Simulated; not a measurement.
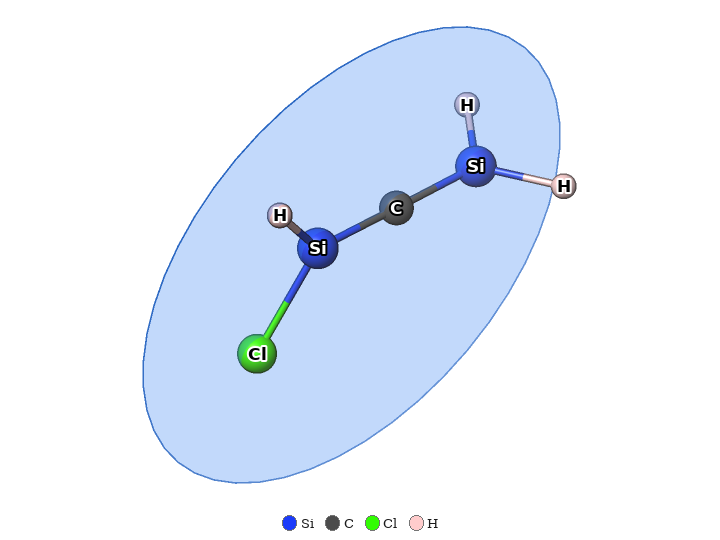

All proper rotation axes (lines) and mirror planes (discs) of the structure are drawn in. Depth is shown by fading: the farther an atom, the more it takes the colour of the background. The computed structure is the end point of a PBE0-D4/def2-TZVP optimisation. No frequency run is at hand to confirm it as a minimum.

Name the symmetry elements and the point group.

It has 1 mirror plane. Point group Cs. The group has 2 operations. The geometry is achiral, and symmetry allows a dipole moment.

Time and hardware: the PBE0-D4/def2-TZVP run behind this (7 atoms in its input) took 27 s of wall time on 2 threads of Intel Xeon Platinum 8259CL. The host was shared, and the program was a development build.
